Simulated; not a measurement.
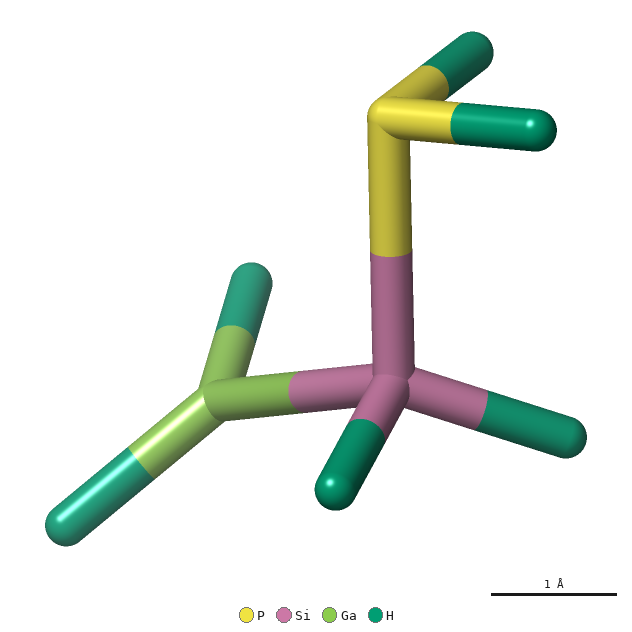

The structure as it stands in the input.

Input:

```yaml
crystal:
  periodic: [false, false, false]
  atoms:
    - {symbol: P, position_ang: [-1.541083, 0.950184, -0.913932]}
    - {symbol: Si, position_ang: [0.530514, 0.592855, -0.069229]}
    - {symbol: Ga, position_ang: [0.429005, -1.314510, 1.406119]}
    - {symbol: H, position_ang: [-1.541353, -0.248591, -1.676249]}
    - {symbol: H, position_ang: [-1.104982, 1.751644, -2.002494]}
    - {symbol: H, position_ang: [0.924799, 1.842999, 0.637804]}
    - {symbol: H, position_ang: [1.540098, 0.349800, -1.141925]}
    - {symbol: H, position_ang: [-0.097993, -2.687220, 0.844411]}
    - {symbol: H, position_ang: [0.861016, -1.237152, 2.915485]}
basis:
  gaussian: {orbitals: def2-SVP}
hamiltonian: {xc: {name: BLYP}, dispersion: d3bjatm}
md: {timestep: 0.5 fs, n_steps: 30, ensemble: nve, temperature: 500, initial_velocities: maxwell_boltzmann, seed: 31}
```

It was started with:

```sh
dft run in.yaml --threads 2 --pin off --events-out ev --progress --plain --max-ram 4352MiB
```

What the program printed (its end):

```
mean field -69630.30431249 eV, -2558.8664863684 hartree, gradient 2.0e-5 eV, S^2 0.000000; 1 other end points of the search recorded, 0 dependent functions left out
the calculation of the forces begins
reference -69630.30468261 eV, -2558.8664999703 hartree; 33, 33 occupied and 65, 65 virtual orbitals, 1106 factors
md step    30: t =    15.00 fs  T =   193.0 K  F+E_penalty+E_count = -69630.77261974 eV  E_kin = 0.174585 eV  conserved = -69630.59803429 eV  (26 SCF iters)
Total energy: -69630.77298987 eV, -2558.8837099445 hartree
Atom 0 at    -1.529413     0.951951    -0.893694 Å, force    -0.894307     0.028746     0.067510 eV/Å
Atom 1 at     0.522825     0.587504    -0.080646 Å, force     0.518202     0.447701     0.370844 eV/Å
Atom 2 at     0.430328    -1.312103     1.401191 Å, force    -0.490307    -0.922925    -0.557880 eV/Å
Atom 3 at    -1.343776    -0.323939    -1.493195 Å, force    -0.359042    -0.379568    -0.395930 eV/Å
Atom 4 at    -0.885745     1.593860    -1.992940 Å, force    -0.098322     0.227888    -0.273592 eV/Å
Atom 5 at     0.850654     1.884214     0.587270 Å, force     0.283009     0.036508     0.242527 eV/Å
Atom 6 at     1.313599     0.550848    -1.333159 Å, force     0.551930    -0.303301    -0.094022 eV/Å
Atom 7 at    -0.059791    -2.820826     0.904304 Å, force     0.335956     0.709431     0.043028 eV/Å
Atom 8 at     0.470763    -1.184353     2.941877 Å, force     0.152880     0.155521     0.597514 eV/Å
Dipole moment:     0.185983    -0.024699    -0.070784 e Å
```

The calculation finished and met its thresholds.

Cost: the run behind this (9 atoms in its input) took 44 s of wall time on 2 threads of Arm Neoverse V2. The host was shared with other jobs. The program was a development build.
